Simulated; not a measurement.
## Electronic structure of CBF2 (SMILES F[B+][C]F) (charge +1) in real space

Input file:

```
crystal:
  periodic: [false, false, false]
  atoms:
    - {symbol: C, position_ang: [0.431239, -1.137806, -0.874489]}
    - {symbol: B, position_ang: [-0.840538, -0.438433, -0.108219]}
    - {symbol: F, position_ang: [-1.261795, 0.648359, 0.312294]}
    - {symbol: F, position_ang: [0.421214, -2.358739, -1.107656]}
basis:
  gaussian:
    orbitals: def2-TZVPD
total_charge: 1
output:
  forces: true
  orbitals: {seedname: orbitals}
hamiltonian:
  xc: {name: PBE0}
```

Command:

```sh
dft run input.yaml --threads 1 --pin off --max-ram 2610MiB --events-out events.jsonl --progress --plain --runs-dir runs
```

Geometry: B3LYP/6-31G*.

All numbers below come from isolated molecule in a Gaussian basis; Kohn-Sham density functional theory, functional PBE0.

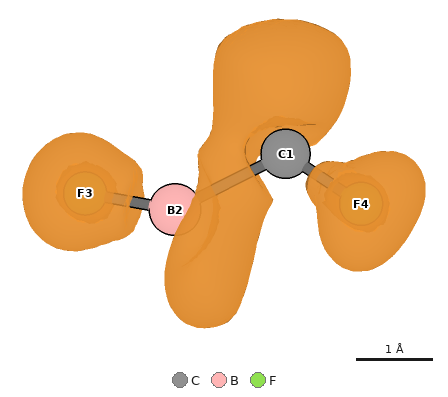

Figure 1. Isosurface of the ELF at 0.75 (orange), seen at a tilt. Only the valence region is drawn (cores and ρ < 0.01 e/Å³ removed).

What do the ELF domains correspond to?

The ELF exceeds this value in two regions on F in which the atom's valence shell and bonds are merged and one joined region spread over several atoms (B, C), in which their bonds and any lone pairs are merged. Profiles from the grid: B–F (1.24 Å): the ELF peaks at about 0.85 between the atoms, as expected for a short, strongly polar bond. C–F (1.24 Å): the ELF peaks at about 0.85 between the atoms; a polar covalent bond.

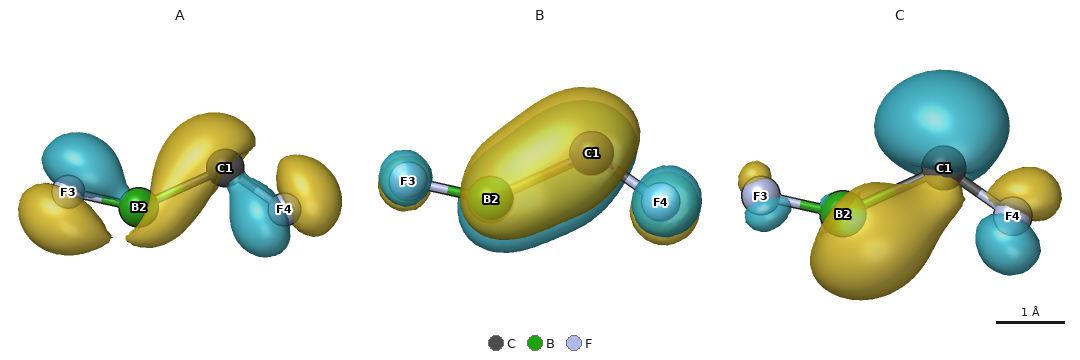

Figure 2. Three frontier orbitals at ±0.15 Å⁻³ᐟ² (yellow and cyan are the two phases), in no order.

Which picture is the HOMO−1, the HOMO and the LUMO?

A is the HOMO−1 (−21.50 eV). By Hirshfeld shares it lies mainly on F3 (about 35 %), F4 (about 30 %), C1 (about 20 %) and B2 (about 10 %); it is symmetric in the molecular plane (an in-plane orbital: σ, lone-pair or in-plane π type). C is the HOMO (−14.96 eV). By Hirshfeld shares it lies mainly on C1 (about 55 %), B2 (about 30 %) and F4 (about 15 %); it is symmetric in the molecular plane (an in-plane orbital: σ, lone-pair or in-plane π type). B is the LUMO (−11.59 eV). Its weight (Hirshfeld) is mainly on C1 (about 50 %), B2 (about 30 %) and F4 (about 15 %); it changes sign across the molecular plane (π type); π-bonding across C1–B2.

What is the HOMO–LUMO gap?

3.37 eV between the orbital energies.

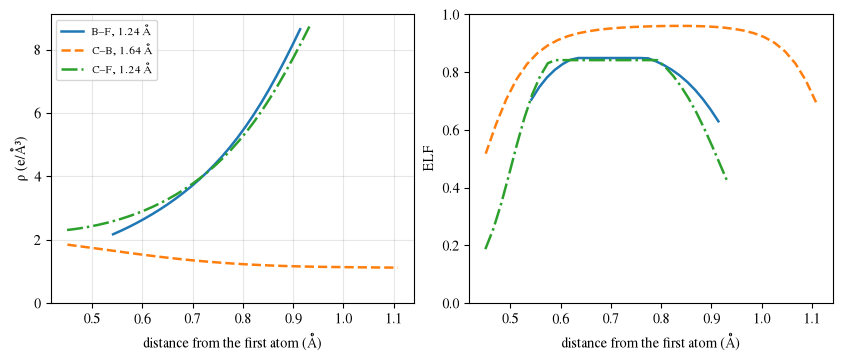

Figure 3. Total electron density and electron localisation function along straight lines between neighbouring atoms. The curves leave out the atomic cores.

Compare the contacts.

B–F (1.24 Å): the density is about 2.8 e/Å³ at the midpoint; the ELF peaks at about 0.85 between the atoms; a short, strongly polar bond.
C–B (1.64 Å): ρ is about 1.2 e/Å³ halfway; the ELF peaks at about 0.95 between the atoms: a covalent bond.
C–F (1.24 Å): ρ at the midpoint is about 3 e/Å³; the ELF peaks at about 0.85 between the atoms; a polar covalent bond.

The run behind this (4 atoms in its input) took 3.3 s of wall time on one thread of Intel Xeon 6975P-C (Granite Rapids). The host was shared, so the time is rough. The program was a development build.
